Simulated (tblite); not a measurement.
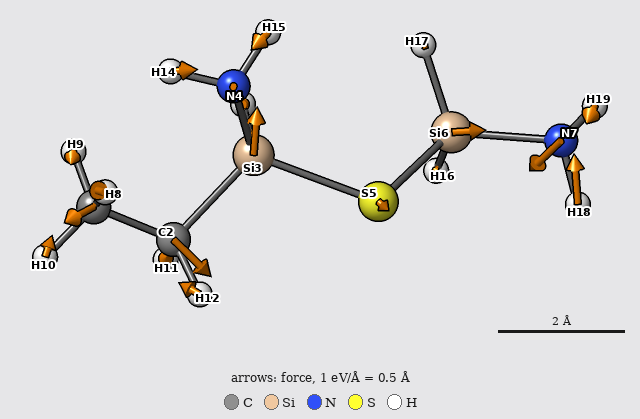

Starting geometry of C$_{2}$H$_{12}$N$_{2}$SSi$_{2}$ with the computed forces as orange arrows. A ball-and-stick model, seen at a tilt.

The calculation used GFN2-xTB geometry optimisation, gas phase in tblite 0.8.0. 

**What follows when this structure is relaxed?**

It isn't relaxed: the largest force vector, on an N atom, is 1.95 eV/Å. The final displacements have little in common with the starting forces (cosine between the two patterns 0.16). The atom that moves furthest after the best rigid fit is an H atom (1.14 Å). By element the largest moves are H 1.14 Å, S 0.68 Å, N 0.57 Å, Si 0.33 Å, C 0.25 Å. Among the contacts that change: N–Si 1.802 → 1.710 Å, H–N 1.061 → 1.007 Å, C–C 1.485 → 1.522 Å, H–N 1.036 → 1.005 Å. Bond angles that change, for instance: Si–N–H 106.7° → 120.1°, Si–N–H 108.2° → 120.4°, Si–N–H 106.8° → 118.7°. Among other motions, groups turn about S–Si by about 40°, N–Si by about 25°, C–Si by about 25°. The energy falls by 72.9 kJ/mol in 179 geometry steps. The run took 5.7 s on 1 thread of Intel(R) Xeon(R) Processor @ 2.50GHz, with other jobs on the host.
